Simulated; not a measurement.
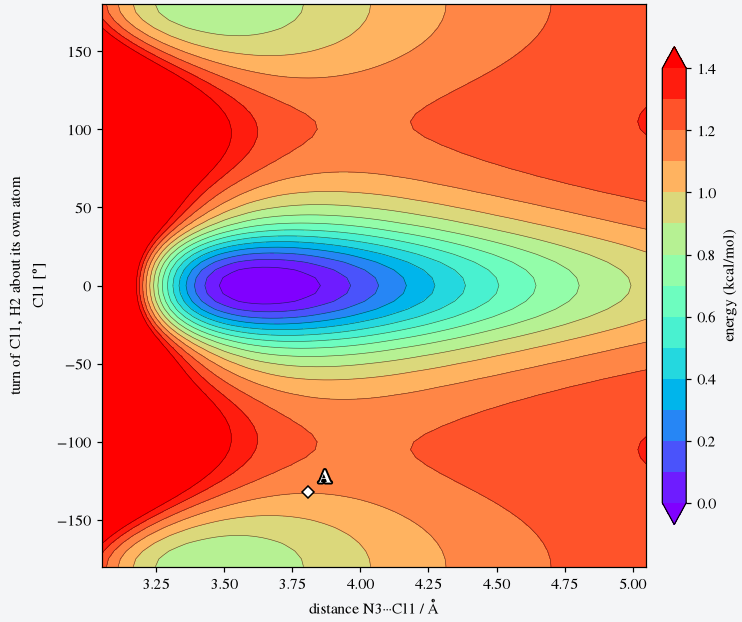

The pair ClH···N₂. The turn is about an axis along (0.84, 0.54, 0.01) in the frame of the relaxed pair, normal to the line between the partners. The first coordinate is: distance N3···Cl1; the second: turn of Cl1, H2 about its own atom Cl1. Grid: 15 × 15 points; 199 points were computed and 26 follow by symmetry. Points are written as (first, second). Energies are in kcal/mol, from the lowest grid point. All numbers below come from RKS PBE0-D4/def2-TZVPD.

Drawn: filled contours, one colour for all values above the top of the scale, the point A. Between grid points the surface is interpolated.

Which way does the force act at A, and how strong is it?

Answer. A, at (3.807 Å, −132°), is not a stationary point. The computed force is nearly zero along distance N3···Cl1 and 0.0058 kcal/mol for each degree towards smaller values of the second coordinate.

The run behind this (4 atoms in its input) took 8.9 min on one thread of Arm Neoverse V2. Command: `dft run input.yaml --threads 1 --pin off --max-ram 2560MiB --backend cpu --events-out ev --progress --plain --runs-dir out`. The host was shared, and the program was a development build.
